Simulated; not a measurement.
AlPNH₇: several calculations on one system

**1. Relaxation**

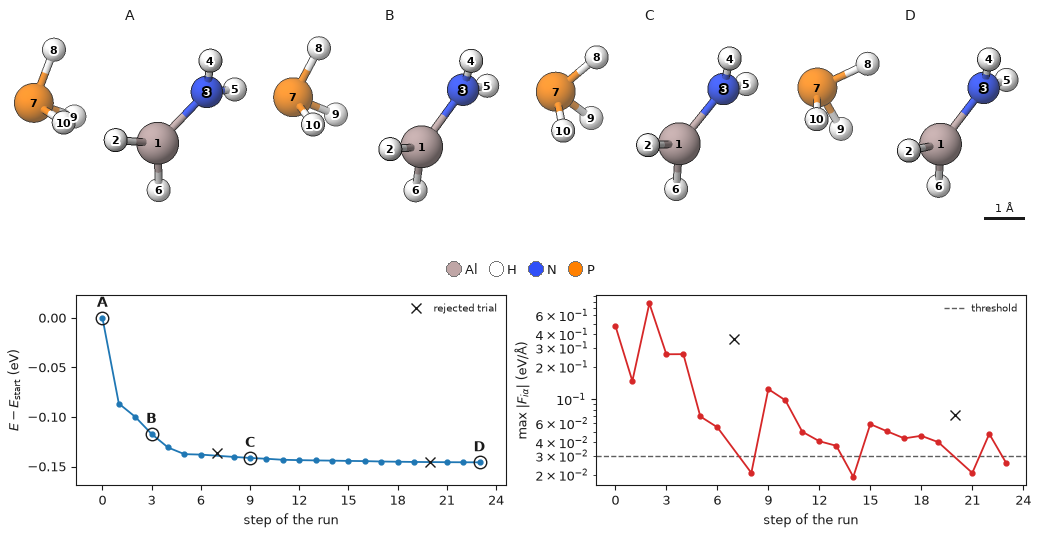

Frames of a relaxation of AlPNH₇, marked on the history of the run. Style: ball-and-stick. Shown at a tilt.

The run was meant to prepare an end point of a later path (reaction) calculation, from a guessed geometry; whether the relaxed structure still is that end point isn't judged here.

The calculation used RKS r2SCAN-D4/6-31G*.

Input
```yaml
crystal:
  periodic: [false, false, false]
  atoms:
    - { symbol: Al, position_ang: [0.123039, -0.048442, -0.157348] }
    - { symbol: H, position_ang: [-0.019549, -0.425836, 1.359006] }
    - { symbol: "N", position_ang: [1.70674, -0.262435, -0.938483] }
    - { symbol: H, position_ang: [2.535249, -0.628729, -0.48445] }
    - { symbol: H, position_ang: [1.912735, -0.018756, -1.899922] }
    - { symbol: H, position_ang: [-1.082726, 0.508667, -1.030087] }
    - { symbol: P, position_ang: [-0.016157, 2.82605, 1.800155] }
    - { symbol: H, position_ang: [1.412954, 2.769678, 1.767103] }
    - { symbol: H, position_ang: [-0.114599, 2.984859, 0.380506] }
    - { symbol: H, position_ang: [-0.137686, 1.404344, 1.746721] }
basis:
  gaussian: { orbitals: "6-31G*" }
hamiltonian:
  xc: r2scan
  dispersion: d4
relax:
  f_tol: 0.03
  max_steps: 50
output:
  orbitals: {}
```

Run as
```bash
dft run input.yaml --threads 1 --pin off --max-ram 2048MiB --backend cpu --events-out ev --progress --plain --runs-dir out
```

What happens along the run?

The energy falls by 0.146 eV in 21 accepted moves (23 points after the start). Largest force component: 0.48 eV/Å at the start, 0.026 eV/Å at the end. The line search rejected the trial steps at points 7, 20 of the run, counted from 0. The forces were under the threshold at step 8 (counted from 0), but the run went on from there. The atom that moves furthest after the best rigid fit is H8 (0.91 Å). By element the largest moves are H 0.91 Å, P 0.42 Å, N 0.13 Å, Al 0.09 Å. Some distances before and after: Al1–P7 3.481 → 3.681 Å, Al1–H2 1.569 → 1.591 Å, P7–H9 1.432 → 1.424 Å. From step 0 to 3: H2 moves most (0.56 Å), energy −0.117 eV. From step 3 to 9: H8 moves most (0.54 Å), energy −0.024 eV. From step 9 to 23: H atoms move most (0.39 Å), energy −0.004 eV.

| step | E − E(0), eV | largest force component, eV/Å | note |
| --- | --- | --- | --- |
| 0 | 0.0000 | 0.4815 |  |
| 1 | -0.0865 | 0.1483 |  |
| 2 | -0.0998 | 0.7757 |  |
| 3 | -0.1172 | 0.2623 |  |
| 4 | -0.1308 | 0.2629 |  |
| 5 | -0.1375 | 0.0696 |  |
| 6 | -0.1379 | 0.0553 |  |
| 7 | -0.1366 | 0.3633 | rejected |
| 8 | -0.1403 | 0.0209 |  |
| 9 | -0.1413 | 0.1248 |  |
| 10 | -0.1421 | 0.0984 |  |
| 11 | -0.1432 | 0.0502 |  |
| 12 | -0.1435 | 0.0411 |  |
| 13 | -0.1438 | 0.0373 |  |
| 14 | -0.1440 | 0.0192 |  |
| 15 | -0.1443 | 0.0591 |  |
| 16 | -0.1445 | 0.0506 |  |
| 17 | -0.1449 | 0.0436 |  |
| 18 | -0.1451 | 0.0461 |  |
| 19 | -0.1454 | 0.0402 |  |
| 20 | -0.1453 | 0.0721 | rejected |
| 21 | -0.1456 | 0.0209 |  |
| 22 | -0.1457 | 0.0480 |  |
| 23 | -0.1458 | 0.0257 |  |

**2. Relaxation**

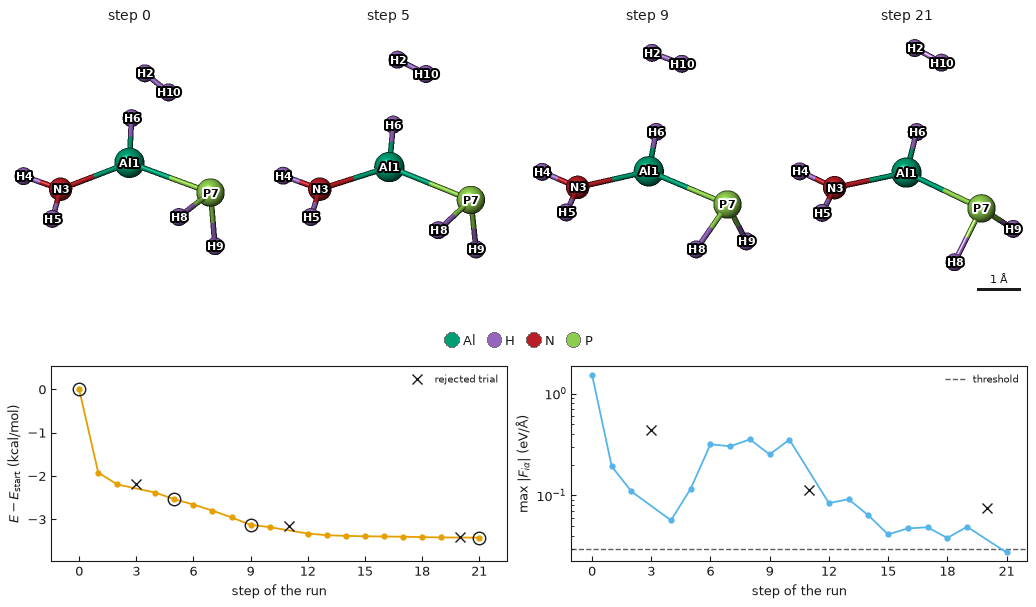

Frames of a relaxation of AlPNH7, marked on the history of the run. Style: ball-and-stick. Shown at a tilt.

The run was meant to prepare an end point of a later path (reaction) calculation, from a guessed geometry; whether the relaxed structure still is that end point isn't judged here.

All numbers below come from RKS r2SCAN-D4/6-31G*.

Input file:
```yaml
crystal:
  periodic: [false, false, false]
  atoms:
    - { symbol: Al, position_ang: [0.12546, 0.711215, -0.311189] }
    - { symbol: H, position_ang: [-0.15095, -0.312164, 2.23886] }
    - { symbol: "N", position_ang: [1.686886, 0.025926, -0.828426] }
    - { symbol: H, position_ang: [1.775153, -0.843739, -1.341815] }
    - { symbol: H, position_ang: [2.602091, 0.431104, -0.665189] }
    - { symbol: H, position_ang: [-1.185997, -0.082975, -0.743815] }
    - { symbol: P, position_ang: [0.034737, 2.64925, 0.919019] }
    - { symbol: H, position_ang: [1.431585, 2.611443, 1.235368] }
    - { symbol: H, position_ang: [0.229936, 3.526655, -0.197306] }
    - { symbol: H, position_ang: [-0.228901, 0.392684, 2.237693] }
basis:
  gaussian: { orbitals: "6-31G*" }
hamiltonian:
  xc: r2scan
  dispersion: d4
relax:
  f_tol: 0.03
  max_steps: 50
```

Run as
```bash
dft run input.yaml --threads 1 --pin off --max-ram 2048MiB --backend cpu --events-out ev --progress --plain --runs-dir out
```

### What happens along the run?

The largest move after the best rigid fit is that of H8, 1.18 Å. By element the largest moves are H 1.18 Å, P 0.49 Å, Al 0.24 Å, N 0.13 Å. Near-neighbour distances that change, for instance: Al1–P7 2.297 → 2.338 Å, H2–H10 0.709 → 0.744 Å, P7–H8 1.433 → 1.427 Å. Among other motions, groups turn about Al1–P7 by about 50°. After 18 accepted moves (21 points after the start) the energy has fallen by 3.42 kcal/mol. Largest force component: 1.5 eV/Å at the start, 0.028 eV/Å at the end. The line search rejected the trial steps at points 3, 11, 20 of the run, counted from 0. From step 0 to 5: H10 moves most (0.45 Å), energy −2.53 kcal/mol. From step 5 to 9: H8 moves most (0.49 Å), energy −0.59 kcal/mol. From step 9 to 21: H8 moves most (0.40 Å), energy −0.30 kcal/mol.

Limits of the set-up: the start holds two separate molecules, 2.6 Å apart at their closest, whose relative position is a soft coordinate.

**3. Path**

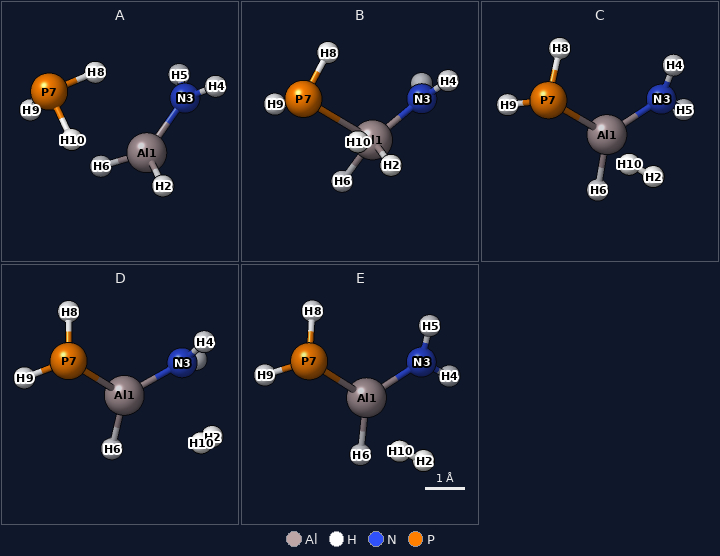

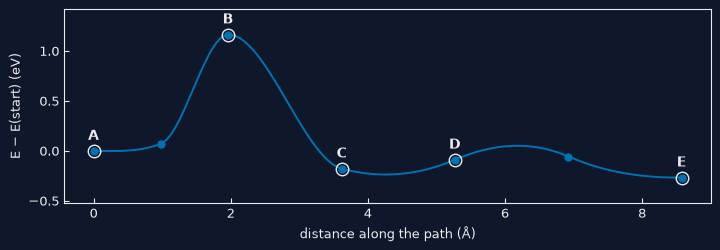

A nudged-elastic-band calculation for AlPNH7, made up at the start of AlNH$_{4}$ and PH$_{3}$. Images are numbered from 0 (start) to 6 (end). Frames A to E are images 0, 2, 3, 4, 6. The picture is a ball-and-stick view, seen at a tilt.

Level of theory: RKS r2SCAN-D4/6-31G*. Settings: 5 movable images; climbing image; force threshold 0.05 eV/Å; iteration limit 60; starting path through a guess of the saddle point.

### What happens along the path, and what is the barrier?

Forward barrier 1.17 eV, backward barrier 1.43 eV, with image 2 at the top; the reaction energy is −0.27 eV. The profile has 2 maxima (images 2, 5) with a dip at image 3 (−0.18 eV), so the process runs in steps. The path has more than one stage, and so few images may leave a stage unresolved. Breaking: Al1–H2 (1.59 → 1.73 at the top → 3.30 Å), P7–H10 (1.43 → 1.81 at the top → 3.56 Å). Forming: Al1–P7 (3.68 → 2.64 at the top → 2.34 Å), H2–H10 (2.93 → 1.08 at the top → 0.74 Å). The band converged in 30 iterations. The largest component of the band force went from 28 to 0.041 eV/Å. The climbing image converged on the top of the path. Its vibrational analysis gives one imaginary mode (1110i cm⁻¹), as a transition state must have.

Limits of the set-up: the start holds two separate molecules, 2.9 Å apart at their closest, whose relative position is a soft coordinate.

The run took 11 min on 1 thread of Arm Neoverse V1, on a shared host, peak memory 0.14 GiB.
